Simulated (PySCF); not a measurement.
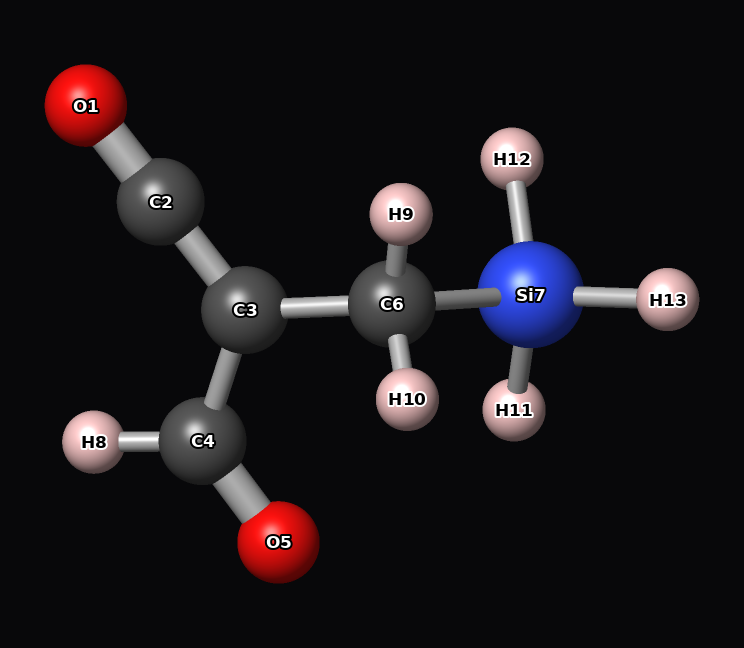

The thickness of each stick grows with its Mayer bond order. Computed geometry: GFN2-xTB optimisation. No frequency run is at hand to confirm it as a minimum. Method: PBE0/pcSseg-1 (PySCF 2.14.0).

Which bond has the highest Mayer bond order?

O1–C2, 2.18, at a length of 1.159 Å.

List the Mayer bond orders of O1–C2, C2–C3, C3–C4, C3–C6, C4–O5, C4–H8, C6–Si7, C6–H9, C6–H10, Si7–H11, Si7–H12, Si7–H13.

| bond | Mayer order | length (Å) |
| --- | --- | --- |
| O1–C2 | 2.18 | 1.159 |
| C2–C3 | 1.58 | 1.306 |
| C3–C4 | 1.05 | 1.455 |
| C3–C6 | 0.98 | 1.510 |
| C4–O5 | 1.96 | 1.207 |
| C4–H8 | 0.96 | 1.103 |
| C6–Si7 | 0.88 | 1.915 |
| C6–H9 | 0.95 | 1.089 |
| C6–H10 | 0.93 | 1.090 |
| Si7–H11 | 0.96 | 1.455 |
| Si7–H12 | 0.94 | 1.467 |
| Si7–H13 | 0.94 | 1.464 |

The geometry is semi-empirical. Around Si such bond lengths and angles can be off by a tenth of an ångström or more and by several degrees, and values that hang on the shape move with them.

Timing: the PBE0/pcSseg-1 NMR shielding run behind this (13 atoms in its input) took 18 s (wall time) on one thread of Arm Neoverse V2, with a peak memory of 0.72 GiB. The host was shared, so the time is rough.
